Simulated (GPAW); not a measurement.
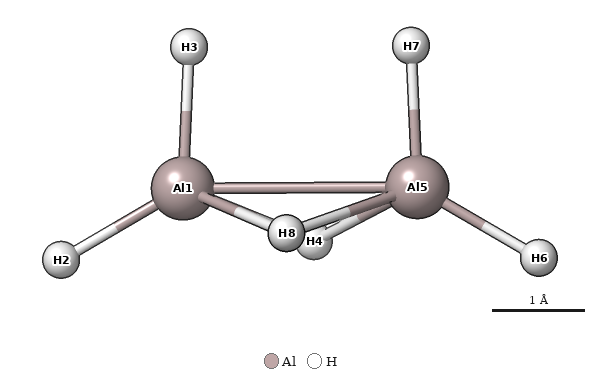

Fig. 1: The structure as given in the input (ball-and-stick view, seen at a tilt; atoms are numbered from 1 in the order of the input). Sticks mark near contacts. Bond lengths as drawn: Al–Al 2.59 Å and Al–H 1.55 to 1.84 Å.

**Geometry relaxation, with input and output: Al₂H₆**

Al₂H₆, computed with optPBE-vdW/dzp, RKS, scalar-relativistic datasets (GPAW 26.7.0).

The geometry comes from this level: GFN2-xTB.

**Input file (mol_relax.py)**
```python
from ase.io import read, write
from ase.optimize import BFGS
from gpaw import GPAW

system = read("mol.xyz")
system.center(vacuum=4.5)

calc = GPAW(mode="lcao",
            basis="dzp",
            h=0.18,
            xc={"name": "optPBE-vdW", "backend": "libvdwxc"},
            maxiter=100,
            symmetry="off",
            txt="mol.txt")
system.calc = calc

opt = BFGS(system, trajectory="mol.traj")
converged = opt.run(fmax=0.03, steps=60)
print("Converged:", converged)
print(f"Final energy: {system.get_potential_energy():.5f} eV")
write("relaxed.xyz", system)
```

**File mol.xyz**
```
8

Al    -0.352220     0.504670    -1.140050
H     -0.405500     1.657990    -2.182450
H     -1.047740    -0.865200    -1.376770
H     -0.714070     0.919060     0.615110
Al     0.405410    -0.405650     1.163050
H      1.156470    -0.196140     2.508820
H     -0.298360    -1.740920     0.792220
H      1.256010     0.126190    -0.379940
```

Machine: 1 thread of Arm Neoverse V1, 24 GiB of memory available, shared host.

Launched with:
```bash
python mol_relax.py > mol_relax.log
```

**The program's output**
```
Step     Time          Energy          fmax
BFGS:    0 00:00:00      -42.292071        0.520865
BFGS:    1 00:00:24      -42.311404        0.446366
BFGS:    2 00:00:52      -42.357404        0.455470
BFGS:    3 00:01:16      -42.373979        0.539499
BFGS:    4 00:01:44      -42.429311        0.534837
BFGS:    5 00:02:12      -42.463408        0.441271
BFGS:    6 00:02:40      -42.493756        0.452351
BFGS:    7 00:03:04      -42.515551        0.458436
BFGS:    8 00:03:28      -42.550814        0.712556
BFGS:    9 00:03:56      -42.616749        0.877070
BFGS:   10 00:04:24      -42.677188        0.636178
BFGS:   11 00:04:51      -42.697392        0.383663
BFGS:   12 00:05:15      -42.708596        0.303625
BFGS:   13 00:05:39      -42.719278        0.276689
BFGS:   14 00:06:03      -42.727758        0.319347
BFGS:   15 00:06:30      -42.743621        0.341150
BFGS:   16 00:06:54      -42.756573        0.202037
BFGS:   17 00:07:18      -42.765027        0.122002
BFGS:   18 00:07:42      -42.767315        0.151137
BFGS:   19 00:08:07      -42.768529        0.108812
BFGS:   20 00:08:27      -42.769853        0.104171
BFGS:   21 00:08:51      -42.773975        0.142761
BFGS:   22 00:09:15      -42.776771        0.100331
BFGS:   23 00:09:39      -42.777971        0.067920
BFGS:   24 00:09:59      -42.778474        0.060064
BFGS:   25 00:10:19      -42.778746        0.049711
BFGS:   26 00:10:43      -42.779012        0.048719
BFGS:   27 00:11:03      -42.779145        0.029495
Converged: True
Final energy: -42.77914 eV
```

**Trajectory as extended XYZ (Å, eV, eV/Å), 14 of the 28 frames kept, from step=0 to step=27**
```
8
Properties=species:S:1:pos:R:3:forces:R:3 step=0 energy=-42.29207
Al    5.1955    6.7456    5.5424    0.1492   0.0178   0.3421
H     5.1422    7.8989    4.5000    0.1935   0.4836  -0.0038
H     4.5000    5.3757    5.3057   -0.1848  -0.2308  -0.1956
H     4.8337    7.1600    7.2976    0.1154  -0.3907  -0.2337
Al    5.9531    5.8353    7.8455   -0.0196   0.2601  -0.2890
H     6.7042    6.0448    9.1913    0.2597   0.3909   0.2011
H     5.2494    4.5000    7.4747   -0.0953  -0.3295   0.0701
H     6.8037    6.3671    6.3025   -0.4196  -0.1981   0.1015
8
Properties=species:S:1:pos:R:3:forces:R:3 step=2 energy=-42.35740
Al    5.2037    6.7482    5.5621   -0.2202   0.0243  -0.3980
H     5.1600    7.9369    4.5049    0.2023   0.1203   0.3183
H     4.4860    5.3600    5.2889    0.0124   0.1485  -0.1158
H     4.8424    7.1266    7.2778   -0.0357  -0.1939  -0.1059
Al    5.9534    5.8512    7.8292    0.0836  -0.2862   0.3428
H     6.7243    6.0795    9.2030    0.0222   0.3188  -0.2192
H     5.2435    4.4755    7.4823    0.0959   0.0440   0.1639
H     6.7687    6.3495    6.3109   -0.1578  -0.1658   0.0166
8
Properties=species:S:1:pos:R:3:forces:R:3 step=4 energy=-42.42931
Al    5.1925    6.7521    5.5504   -0.2569  -0.1161  -0.4397
H     5.2066    8.0046    4.5452    0.1524  -0.1019   0.3931
H     4.4671    5.3538    5.2521    0.0858   0.3243  -0.1141
H     4.8489    7.0596    7.2399   -0.2740   0.0427   0.1260
Al    5.9608    5.8432    7.8393   -0.0149  -0.4301   0.3175
H     6.7558    6.1629    9.1971   -0.0955   0.2041  -0.3675
H     5.2456    4.4452    7.5116    0.1882   0.2048   0.2345
H     6.7044    6.3064    6.3233    0.2139  -0.1408  -0.1468
8
Properties=species:S:1:pos:R:3:forces:R:3 step=6 energy=-42.49376
Al    5.1672    6.7486    5.5143    0.0874  -0.0882   0.1576
H     5.2628    8.0653    4.6104    0.0728  -0.1421   0.2675
H     4.4531    5.3679    5.2072   -0.0378   0.1390  -0.2207
H     4.8362    6.9968    7.2116   -0.3730   0.1114   0.2305
Al    5.9666    5.8109    7.8667   -0.0998   0.0508  -0.1705
H     6.7805    6.2585    9.1675   -0.0986   0.0867  -0.2728
H     5.2595    4.4268    7.5563    0.0947  -0.0156   0.2418
H     6.6557    6.2540    6.3247    0.3514  -0.1416  -0.2368
8
Properties=species:S:1:pos:R:3:forces:R:3 step=8 energy=-42.55081
Al    5.1532    6.7390    5.4955    0.3574   0.0567   0.6035
H     5.3122    8.0956    4.6865    0.0342  -0.0739   0.1154
H     4.4402    5.3937    5.1535   -0.1844  -0.1172  -0.3001
H     4.7928    6.9608    7.2113   -0.2059   0.0185   0.1285
Al    5.9636    5.7878    7.8775   -0.0560   0.5318  -0.4710
H     6.7880    6.3382    9.1167   -0.0440   0.0300  -0.1195
H     5.2795    4.4131    7.6126   -0.0567  -0.3308   0.1984
H     6.6516    6.2017    6.3042    0.1681  -0.1041  -0.1516
8
Properties=species:S:1:pos:R:3:forces:R:3 step=10 energy=-42.67719
Al    5.1498    6.7187    5.5026    0.3223   0.1797   0.4621
H     5.4577    8.1769    4.9162   -0.0904  -0.2767   0.0501
H     4.3833    5.4549    4.9684   -0.1092   0.0190  -0.2253
H     4.6523    6.8540    7.2197    0.2233  -0.1544  -0.1102
Al    5.9507    5.7770    7.8616    0.0483   0.5658  -0.2868
H     6.8062    6.5712    8.9599   -0.1583  -0.1890  -0.1664
H     5.3312    4.3393    7.7946    0.0170  -0.2094   0.1915
H     6.6493    6.0415    6.2332   -0.2492   0.0570   0.0992
8
Properties=species:S:1:pos:R:3:forces:R:3 step=12 energy=-42.70860
Al    5.1647    6.7190    5.5273   -0.0074  -0.0592   0.0139
H     5.4692    8.1674    4.9477   -0.0447  -0.1305   0.0179
H     4.3732    5.4683    4.9349    0.0451   0.2265  -0.0706
H     4.6376    6.8419    7.2235    0.2441  -0.1267  -0.1285
Al    5.9468    5.7990    7.8419   -0.0445  -0.0265  -0.0219
H     6.7977    6.5869    8.9296   -0.0709  -0.0809  -0.0784
H     5.3408    4.3254    7.8279    0.1224   0.1153   0.1453
H     6.6502    6.0257    6.2234   -0.2460   0.0851   0.1292
8
Properties=species:S:1:pos:R:3:forces:R:3 step=15 energy=-42.74362
Al    5.1671    6.7116    5.5352   -0.1091   0.0289  -0.2820
H     5.5168    8.1773    5.0380   -0.0345  -0.0930   0.0029
H     4.3549    5.5321    4.8437    0.0406   0.1643  -0.0491
H     4.6456    6.7602    7.1888   -0.0981   0.0695   0.0562
Al    5.9400    5.8016    7.8345    0.0289  -0.2372   0.2435
H     6.7932    6.6625    8.8566   -0.0425  -0.0530  -0.0327
H     5.3833    4.3106    7.9297    0.1076   0.1500   0.0972
H     6.5786    5.9787    6.2309    0.1184  -0.0247  -0.0445
8
Properties=species:S:1:pos:R:3:forces:R:3 step=17 energy=-42.76503
Al    5.1606    6.7003    5.5229   -0.0108   0.0746  -0.0713
H     5.5855    8.1846    5.1727   -0.0553  -0.0459  -0.0687
H     4.3317    5.6186    4.7200   -0.0097   0.0757  -0.0571
H     4.6017    6.6835    7.1763   -0.0864   0.0089   0.0033
Al    5.9320    5.7834    7.8418    0.0815   0.0081   0.0904
H     6.7827    6.7688    8.7462   -0.0337  -0.0951   0.0266
H     5.4417    4.2959    8.0678    0.0488   0.0266   0.0786
H     6.5444    5.9018    6.2101    0.0585  -0.0649  -0.0051
8
Properties=species:S:1:pos:R:3:forces:R:3 step=19 energy=-42.76853
Al    5.1588    6.6959    5.5176   -0.0070   0.0206   0.0105
H     5.6152    8.1806    5.2374   -0.0474   0.0176  -0.0922
H     4.3203    5.6696    4.6536    0.0048   0.0723  -0.0311
H     4.5763    6.6478    7.1719   -0.0445  -0.0335  -0.0374
Al    5.9296    5.7766    7.8457    0.0460   0.0310  -0.0073
H     6.7728    6.8133    8.6893    0.0055  -0.0746   0.0790
H     5.4753    4.2913    8.1438    0.0429   0.0296   0.0590
H     6.5321    5.8626    6.1989   -0.0100  -0.0633   0.0180
8
Properties=species:S:1:pos:R:3:forces:R:3 step=21 energy=-42.77398
Al    5.1568    6.7016    5.5174    0.0382   0.0569   0.0026
H     5.5915    8.1822    5.1908    0.0012   0.0239  -0.0462
H     4.3239    5.6795    4.6598   -0.0470  -0.0346  -0.0799
H     4.5873    6.6476    7.1589   -0.0862   0.0114   0.0796
Al    5.9400    5.7810    7.8471   -0.0681  -0.0468  -0.0137
H     6.7758    6.7773    8.7265    0.0709   0.0610   0.1079
H     5.4806    4.3020    8.1430    0.0077  -0.0392   0.0481
H     6.5233    5.8656    6.2141    0.0838  -0.0388  -0.0920
8
Properties=species:S:1:pos:R:3:forces:R:3 step=23 energy=-42.77797
Al    5.1552    6.7018    5.5140    0.0129   0.0083  -0.0105
H     5.6089    8.1871    5.2234   -0.0071  -0.0103  -0.0256
H     4.3138    5.7188    4.6074    0.0046   0.0019  -0.0047
H     4.5606    6.6195    7.1546   -0.0013  -0.0157   0.0402
Al    5.9404    5.7763    7.8489   -0.0617  -0.0140   0.0046
H     6.7747    6.8062    8.7016    0.0241   0.0159   0.0511
H     5.5077    4.2986    8.2028    0.0138   0.0019   0.0104
H     6.5171    5.8288    6.2043    0.0001  -0.0034  -0.0678
8
Properties=species:S:1:pos:R:3:forces:R:3 step=25 energy=-42.77875
Al    5.1557    6.7040    5.5136    0.0081  -0.0097  -0.0112
H     5.6025    8.1880    5.2088    0.0036  -0.0068  -0.0148
H     4.3147    5.7170    4.6112    0.0044  -0.0023  -0.0023
H     4.5586    6.6228    7.1573    0.0253  -0.0146   0.0223
Al    5.9396    5.7768    7.8492   -0.0227   0.0245   0.0206
H     6.7776    6.7980    8.7157   -0.0014  -0.0036   0.0086
H     5.5073    4.3000    8.1994    0.0023  -0.0204   0.0083
H     6.5214    5.8293    6.2013   -0.0244   0.0174  -0.0397
8
Properties=species:S:1:pos:R:3:forces:R:3 step=27 energy=-42.77914
Al    5.1570    6.7051    5.5136    0.0026  -0.0112  -0.0136
H     5.5954    8.1876    5.1924    0.0074   0.0029  -0.0054
H     4.3171    5.7081    4.6230   -0.0049  -0.0054  -0.0116
H     4.5639    6.6294    7.1609    0.0118  -0.0005   0.0094
Al    5.9378    5.7793    7.8501    0.0081   0.0136   0.0229
H     6.7798    6.7874    8.7300   -0.0118  -0.0087  -0.0059
H     5.5020    4.3002    8.1865    0.0019  -0.0182   0.0088
H     6.5237    5.8377    6.1993   -0.0148   0.0234  -0.0101
```

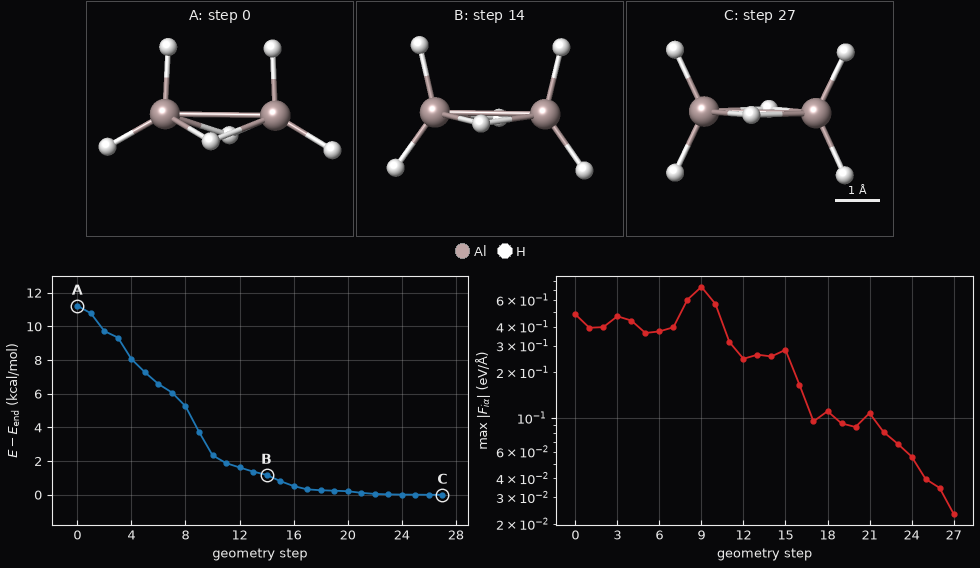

Fig. 2: Frames of the relaxation (ball-and-stick view, seen at a tilt) above the curves, on which the letters mark them (steps are counted from 0).

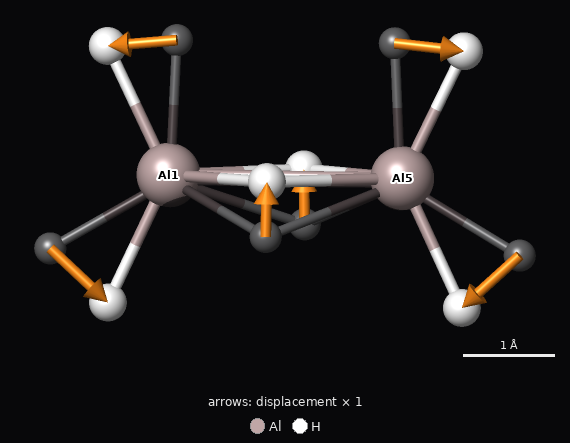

Fig. 3: Start (faint) and end (solid) with the displacements as orange arrows, at true length (ball-and-stick view, seen at a tilt). The two geometries are laid on each other by the best rigid fit. The largest moves after the best rigid fit, 0.88 Å, are those of H2 and H6. Largest moves by element: H 0.88 Å, Al 0.06 Å. Distances before and after: Al1–H4 1.839 → 1.753 Å, Al1–H8 1.819 → 1.758 Å, Al1–Al5 2.590 → 2.632 Å, Al1–H3 1.554 → 1.579 Å. Among the angles that change: H2–Al1–Al5 150.1° → 115.4°, H3–Al1–Al5 87.5° → 115.9°, H2–Al1–H4 117.8° → 109.0°. Over 27 geometry steps the energy falls by 11.2 kcal/mol. Largest force component: 0.48 eV/Å at the start, 0.023 eV/Å at the end. (Atoms are counted from 1 in the order of the input.)

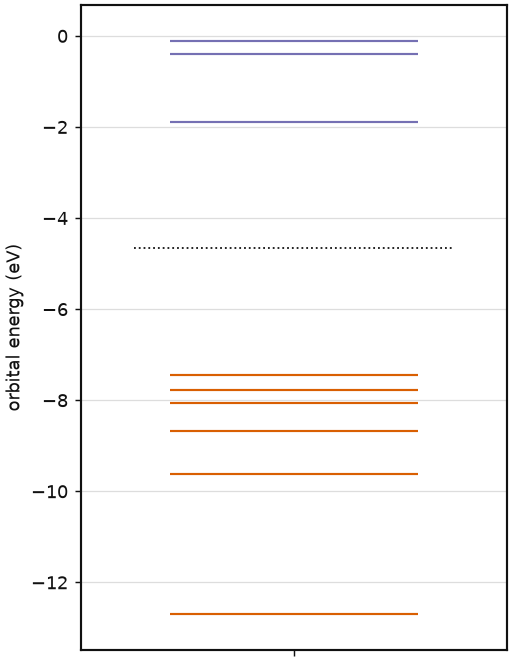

Fig. 4: Orbital energies near the frontier; the dotted line parts filled from empty levels, and levels within 0.02 eV of each other stand side by side. Highest filled −7.44 eV, lowest empty −1.88 eV, 5.56 eV apart.

**Summary**

| quantity | value |
| --- | --- |
| outcome | converged |
| energy relative to the program's reference atoms | −42.7791 eV |
| basis functions | 56 |
| largest force | 0.029 eV/Å |
| HOMO | −7.44 eV |
| LUMO | −1.88 eV |
| dipole moment | 0.00 D |
| wall time | 12 min |
| peak memory | 1.7 GiB |
